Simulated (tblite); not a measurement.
# Run report: C₄H₁₀O₃, molecular dynamics

System: C₄H₁₀O₃ (trimethoxymethane), SMILES COC(OC)OC.
Method: GFN2-xTB Langevin dynamics, gas phase (tblite 0.8.0).

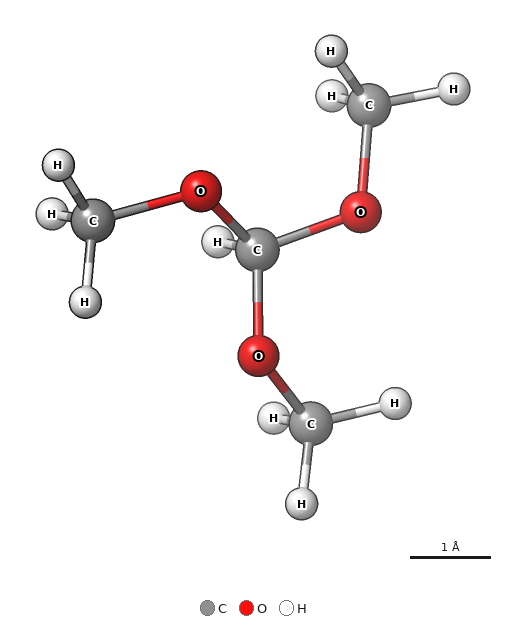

Fig. 1: The input geometry (ball-and-stick view, seen at a tilt). Bond lengths as drawn: C–H 1.09 to 1.13 Å and C–O 1.38 to 1.41 Å.

Input file
```
{"job": {"kind": "md", "xc": "GFN2-xTB", "basis": "xTB", "temperature": 600, "steps": 2000, "every": 50}, "charge": 0, "multiplicity": 1}
C     -1.783256    -1.444158    -0.224168
O     -0.940006    -0.904930     0.772394
C      0.020607    -0.032502     0.292420
O      0.870593    -0.705891    -0.566864
C      1.864907     0.107265    -1.154773
O      0.745760     0.485789     1.350622
C     -0.023374     1.239015     2.265015
H     -2.293601    -0.642674    -0.772176
H     -1.216664    -2.059150    -0.926515
H     -2.511708    -2.053737     0.304722
H     -0.484469     0.811515    -0.264535
H      2.544293     0.503835    -0.397529
H      1.407196     0.939036    -1.704057
H      2.405451    -0.538471    -1.842609
H     -0.773983     0.613900     2.752731
H      0.681321     1.619902     3.000290
H     -0.520064     2.073287     1.754584
```

The first line tells a small driver script what to run in tblite; the rest is the geometry in Å.

Launched with:
```bash
OMP_NUM_THREADS=1 python <driver script> task.json out
```

Log
```
t/fs     T/K      E/eV
    0.0   518.0   -703.38916
   25.0   385.2   -702.69650
   50.0   340.9   -702.03230
   75.0   637.6   -702.40571
  100.0   536.2   -702.20056
  125.0   645.0   -701.87945
  150.0   615.7   -701.96842
  175.0   646.1   -702.30438
  200.0   722.3   -702.26068
  225.0   654.1   -702.00297
  250.0  1046.1   -702.48583
  275.0   891.8   -702.18422
  300.0   793.2   -702.08710
  325.0   686.9   -702.01420
  350.0   613.3   -702.08393
  375.0   611.4   -702.20555
  400.0   708.4   -702.33598
  425.0   774.1   -702.26066
  450.0   706.3   -702.32417
  475.0   749.5   -701.91561
  500.0   703.0   -701.77588
  525.0   634.3   -701.67603
  550.0   903.4   -701.89495
  575.0   797.7   -702.19618
  600.0   603.9   -701.59448
  625.0   642.7   -701.79854
  650.0   700.1   -701.98720
  675.0   531.8   -701.55855
  700.0   731.1   -702.07903
  725.0   753.8   -702.12395
  750.0   788.9   -702.17467
  775.0   693.9   -701.95875
  800.0   821.3   -701.69002
  825.0   942.4   -701.78576
  850.0   649.5   -701.67609
  875.0   852.8   -702.21202
  900.0   664.5   -702.28640
  925.0   458.7   -701.85900
  950.0   823.1   -702.30778
  975.0   977.3   -702.36273
 1000.0   658.4   -701.81226
```

Trajectory as extended XYZ (Å, eV, eV/Å), 6 of the 41 frames kept, from step=0 to step=40
```
17
Properties=species:S:1:pos:R:3:forces:R:3 step=0 time_fs=0.0 energy=-703.38916 temperature=518.0
C    -1.7833   -1.4442   -0.2242    0.0013  -0.0002  -0.0024
O    -0.9400   -0.9049    0.7724   -0.0001   0.0025  -0.0070
C     0.0206   -0.0325    0.2924    0.0013   0.0000   0.0017
O     0.8706   -0.7059   -0.5669   -0.0026   0.0004  -0.0038
C     1.8649    0.1073   -1.1548   -0.0042   0.0013   0.0009
O     0.7458    0.4858    1.3506    0.0026  -0.0002   0.0010
C    -0.0234    1.2390    2.2650    0.0016   0.0034   0.0033
H    -2.2936   -0.6427   -0.7722    0.0043  -0.0014   0.0009
H    -1.2167   -2.0591   -0.9265   -0.0002   0.0039   0.0030
H    -2.5117   -2.0537    0.3047   -0.0031  -0.0044   0.0006
H    -0.4845    0.8115   -0.2645    0.0012  -0.0013  -0.0011
H     2.5443    0.5038   -0.3975   -0.0009   0.0004  -0.0016
H     1.4072    0.9390   -1.7041    0.0000  -0.0022   0.0030
H     2.4055   -0.5385   -1.8426    0.0003  -0.0008   0.0021
H    -0.7740    0.6139    2.7527   -0.0040   0.0010  -0.0005
H     0.6813    1.6199    3.0003    0.0013   0.0019  -0.0040
H    -0.5201    2.0733    1.7546    0.0012  -0.0044   0.0038
17
Properties=species:S:1:pos:R:3:forces:R:3 step=8 time_fs=200.0 energy=-702.26068 temperature=722.3
C    -1.3390   -2.0777    0.0626   -0.5134   1.7219  -2.8537
O    -0.6580   -1.0835    0.7322    1.0391   1.6527   0.2318
C    -0.1289    0.0866    0.1298    0.5633  -1.1411   2.0768
O     0.8702   -0.2354   -0.7387   -0.4222  -1.9018  -0.4577
C     1.6958    0.7478   -1.2218   -0.5942   2.3261   1.7754
O     0.4584    0.7675    1.2021   -0.4792   0.8008   1.7649
C    -0.1420    0.5818    2.5285   -0.9402   0.8771  -0.7758
H    -2.2993   -1.6261   -0.3572    0.4551  -0.7941   0.6634
H    -0.7838   -2.3865   -0.8604   -0.1732  -0.3661   0.8553
H    -1.4405   -2.7678    0.8456   -0.5369  -1.3367   0.2991
H    -0.8526    0.7095   -0.3715   -1.0481   0.4627  -0.2974
H     2.5059    0.9753   -0.5369    0.1451   0.1883   0.4723
H     1.1638    1.6901   -1.4496   -0.0837  -0.1467   0.2094
H     2.1104    0.4168   -2.0833    1.1984  -1.2626  -2.7627
H     0.0921   -0.3646    2.9249   -0.0240  -1.4023   0.0205
H     0.0944    1.2482    3.3354    1.6634   1.1305  -0.3419
H    -1.2163    0.8112    2.5560   -0.2492  -0.8089  -0.8797
17
Properties=species:S:1:pos:R:3:forces:R:3 step=16 time_fs=400.0 energy=-702.33598 temperature=708.4
C    -0.5167   -2.1420   -0.6323    2.0099   0.4474  -2.1375
O    -0.8139   -1.2008    0.3044   -0.2381  -0.4153   2.0170
C    -0.2240    0.0154    0.1719   -2.1856   1.6500  -1.2798
O     1.0806   -0.0152   -0.1351    0.9839  -0.8653   0.1955
C     1.7218    1.1372   -0.7414   -1.2028   0.0598   4.1217
O    -0.6081    0.7506    1.2951    1.1152  -0.1666  -0.9572
C     0.0497    0.2742    2.4666   -1.1038   1.6610   0.9114
H    -0.7740   -1.6831   -1.6201    0.1328  -0.6856   0.1031
H     0.5888   -2.3988   -0.6515   -0.8766   0.2759  -0.0029
H    -1.0450   -3.0303   -0.4464   -0.8849  -0.8804   0.2669
H    -0.6938    0.5295   -0.7230   -0.4955   0.2423   0.3567
H     1.0587    2.0377   -0.7893    0.8325  -0.7848   0.3209
H     2.1081    0.8314   -1.6096    0.9133  -0.8958  -3.7451
H     2.5580    1.0639   -0.0365    0.2881   1.7712  -0.1401
H    -0.6253   -0.4592    2.9053    0.4495  -0.5190   0.1075
H     1.0790   -0.0852    2.2669   -0.7097   0.3910   0.3027
H    -0.0778    1.2125    3.1148    0.9719  -1.2857  -0.4409
17
Properties=species:S:1:pos:R:3:forces:R:3 step=24 time_fs=600.0 energy=-701.59448 temperature=603.9
C    -0.9572   -2.2245   -0.4901   -1.1519   1.8650   2.8167
O    -0.4141   -1.4532    0.7068   -0.3243  -0.5609  -1.2372
C    -0.3017   -0.0569    0.4669    0.6844  -0.7003  -1.2610
O     0.6393    0.0047   -0.6213    0.5509   2.6126   0.5853
C     0.8371    1.4109   -1.2832   -1.5490  -3.0603   0.6510
O    -0.0335    0.8001    1.5728   -0.8705  -2.0980  -3.0468
C     1.0036    0.3304    2.4230   -1.3349   1.2042  -0.0864
H    -1.9372   -2.6111   -0.2754   -0.4984  -0.9472   1.5570
H    -1.3416   -1.5784   -1.2045    0.6122   1.8911  -1.8591
H    -0.4117   -3.0031   -0.8952    1.7881  -0.9111  -0.2329
H    -1.2174    0.2122   -0.0363   -1.0698   0.9858   0.4639
H     1.9392    1.3941   -1.3933   -1.0282   0.6773  -0.0246
H     0.2996    2.1912   -0.6704    1.1231  -0.8620  -0.5478
H     0.2450    1.2060   -2.2292    1.0483   0.7761   0.7313
H     1.8231   -0.0890    1.8744    0.4293  -0.0523  -0.1096
H     1.1312    1.3169    2.8539    1.1784  -0.3008   0.9526
H     0.5035   -0.3661    3.0711    0.4123  -0.5193   0.6475
17
Properties=species:S:1:pos:R:3:forces:R:3 step=32 time_fs=800.0 energy=-701.69002 temperature=821.3
C    -1.0142   -2.2659   -0.3556   -0.5673   1.3572   1.8308
O    -0.6606   -1.3956    0.7623    1.0745   1.3146  -0.1410
C    -0.2954   -0.0565    0.4199   -0.8357   0.2780  -2.0247
O     0.9072    0.0890   -0.4126   -1.1337  -0.3908  -0.5979
C     0.8387    1.1153   -1.4695    1.1448   0.8384   5.3363
O    -0.1034    0.7694    1.4769   -0.7777  -0.5566   0.6088
C     1.0125    0.4796    2.2950    1.2891   3.0780   1.5081
H    -0.4154   -1.8025   -1.1458   -0.6783  -0.8767  -0.5395
H    -0.6226   -3.2326    0.0268   -0.6082   0.4248  -0.8220
H    -2.1910   -2.1862   -0.3971    2.1965  -0.4490  -0.5361
H    -1.2467    0.3748   -0.2211    1.7825  -0.4847   1.1962
H    -0.0979    1.0685   -1.8095   -3.4514   0.1399  -1.7848
H     1.5784    0.9184   -2.1257    2.1960  -0.8547  -2.0663
H     1.0455    2.1412   -1.0044   -0.3376  -1.0923  -0.3914
H     1.9629    0.4723    1.7028   -0.8660  -1.4879   0.3886
H     1.2479    1.4956    2.8049   -0.7419  -0.7340  -0.4459
H     0.8085   -0.1169    3.2184    0.3144  -0.5042  -1.5194
17
Properties=species:S:1:pos:R:3:forces:R:3 step=40 time_fs=1000.0 energy=-701.81226 temperature=658.4
C    -0.9439   -2.0580   -0.5859   -0.9317   1.1230  -0.2762
O    -0.4822   -1.4836    0.6502    0.2731   1.3900  -1.3759
C    -0.1967   -0.0564    0.4858    0.1831  -1.0129   1.6745
O     0.5340    0.1808   -0.6108    3.0390  -0.8945  -2.3938
C     0.3534    1.3090   -1.4851   -0.7340   1.0542   1.2474
O     0.2157    0.6042    1.6772   -0.7281  -0.0718  -0.4882
C     1.2449    0.2871    2.6573   -0.1813  -3.0495  -4.3224
H    -1.4122   -3.0033   -0.4396    0.0081  -0.8029   0.8582
H    -1.7552   -1.4742   -1.0940    0.3346   0.2845   0.7335
H    -0.2290   -2.1766   -1.3820    1.0043   0.0601   0.1419
H    -1.0253    0.4956    0.1786   -3.1677   0.7962   0.8840
H    -0.3681    2.0615   -0.9800    1.0525  -0.8749  -0.6508
H    -0.0610    1.1331   -2.5209    0.5153  -0.5208   1.1567
H     1.3766    1.7229   -1.5148   -0.6461   0.1866  -0.3899
H     1.0878    0.9673    3.3759   -0.3910   1.9205   2.5422
H     1.1810   -0.7695    2.8720   -0.5065  -0.2979   0.8721
H     2.1978    0.3286    2.1662    0.8764   0.7103  -0.2131
```

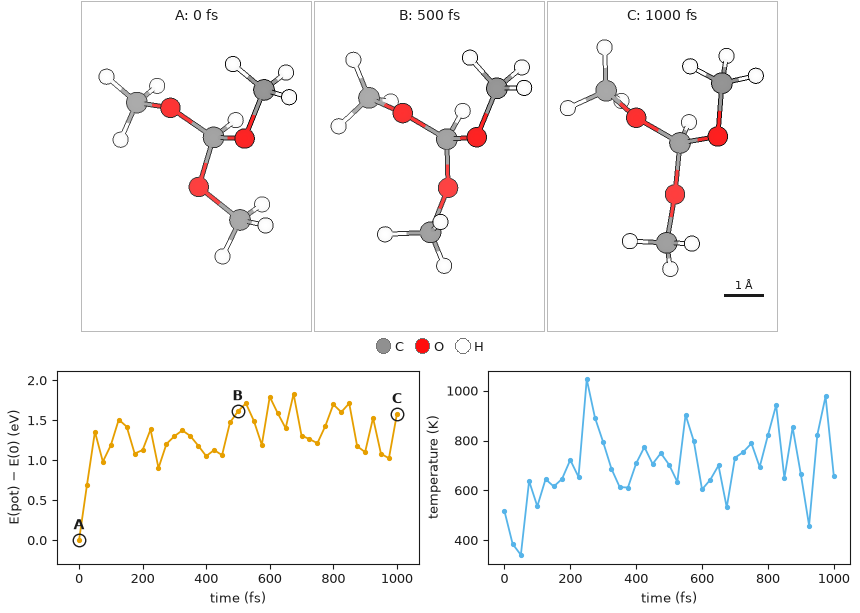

Fig. 2: Frames of the molecular dynamics (ball-and-stick, seen at a tilt) above the curves, on which the letters mark them. The trajectory kept here has 41 frames over 1000 fs. The temperature starts at 518 K, ranges from 341 to 1046 K and averages 730 K over the second half. The potential energy ends 1.577 eV above its first value. After an unweighted best fit of the last frame on the first, the root-mean-square displacement is 1.28 Å, and H17 has moved furthest (2.36 Å).

Summary

```csv
quantity,value
outcome,finished
mean temperature over the second half,730 K
trajectory,"41 frames kept, 1000 fs"
hardware,"1 CPU thread, shared host"
wall time,32 s
peak memory,0.19 GiB
```
